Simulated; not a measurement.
# MgAs3: which structure is lowest, part 3 of 3

2 trial structures of MgAs3 are relaxed, then compared.

DFT PBE, scalar-relativistic, plane waves, PAW.

## 8. Changing settings: xc_grid 1

input.yaml

```yaml
crystal:
  lattice:
    - [5.3892781324, 0.0, 0.0]
    - [0.0, 5.3892781324, 0.0]
    - [0.0, 0.0, 5.3892781324]
  atoms:
    - { symbol: Mg, position: [0.0, 0.0, 0.0] }
    - { symbol: Mg, position: [0.5, 0.5, 0.5] }
    - { symbol: As, position: [0.0, 0.5, 0.25] }
    - { symbol: As, position: [0.0, 0.5, 0.75] }
    - { symbol: As, position: [0.25, 0.0, 0.5] }
    - { symbol: As, position: [0.75, 0.0, 0.5] }
    - { symbol: As, position: [0.5, 0.75, 0.0] }
    - { symbol: As, position: [0.5, 0.25, 0.0] }
basis:
  ecutwfc: 420
  xc_grid: 1
kpoints:
  mp_grid: { grid: [8, 8, 8] }
hamiltonian:
  xc: pbe
scf:
  occupations: { method: gaussian, width: 0.1 }
output:
  forces: true
  eigenvalues: true
  stress: true
```

Started as:

```
> dft run input.yaml --threads 1 --pin off --max-ram 2560MiB --backend cpu --events-out ev --progress --plain --runs-dir out
```

Log (excerpt; [...] marks lines left out):

```text
Warning: RAYON_NUM_THREADS=1 ignored (pool sized by the plan → 1); use --threads N
[...]
Pseudopotentials: kind: paw
Pseudopotential: Mg, paw, valence charge 10, recommended cutoff 420 eV (normal), Mg.paw
Pseudopotential: As, paw, valence charge 15, recommended cutoff 420 eV (normal), As.paw
Functional definition: PBE
[...]
Crystal: 8 atoms, lattice volume = 156.528 Å³
Basis set: ecut = 420 eV, 3071 PW (Γ)
[...]
  atom   5  As    -0.00000000     0.00000000    -0.00000000
  atom   6  As     0.00000000     0.00000000     0.00000000
  atom   7  As    -0.00000000     0.00000000     0.00000000
  atom   8  As     0.00000000    -0.00000000     0.00000000
[...]
--- Stress (GPa, compression-positive) ---
       -0.010529      -0.000000       0.000000
        0.000000      -0.010529       0.000000
        0.000000      -0.000000      -0.010529
  P = ⅓ Tr σ = -0.0105 GPa (-0.105 kbar)
--- Band table (eV; the first three rows and the last of 35) ---
[...]
```

Wall time 23 s (1 thread of Arm Neoverse V1, shared host); peak memory 0.53 GiB.

```csv
run,ending,energy change,pressure (GPa),gap (eV),force (eV/Å),cycles,time
step 7,converged,0,0.0,0.00,0.00,-,55 s
variant,converged,0.0 meV/atom,0.0,0.00,0.00,6,23 s
```

Changing the numerical grids hardly moves the energy: 0.0 meV/atom.

## 9. What came out

This closing draws on all 3 parts.

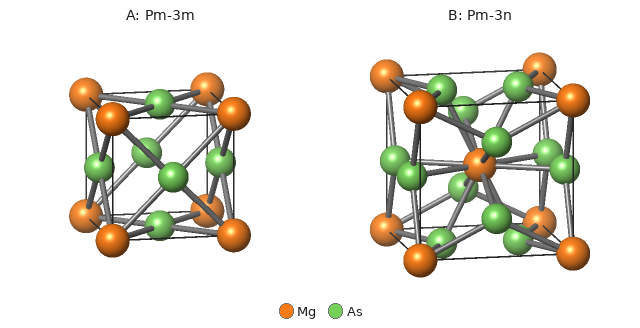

The relaxed structures, one cell each, at one scale.

Formation energies count from the elements, computed with the same settings in runs not shown here.

```
candidate                               start  space group at the end  atoms  volume (Å³/atom)  energy above the lowest (meV/atom)  gap on the mesh (eV)  formation energy (eV/atom)
        A  Cu3Au (L1_2) type (Pm-3m, No. 221)                   Pm-3m      4             19.50                                 0.0                  0.00                      +0.114
        B           A15 type (Pm-3n, No. 223)                   Pm-3n      8             19.57                                58.2                  0.00                      +0.172
```

The lowest is A, in Pm-3m; B follows 58 meV/atom higher. Other structures, not tried here, may lie lower. The lowest formation energy here, +0.11 eV/atom, is positive, so the elements lie lower than the structures tried; another structure of the compound can lie lower.
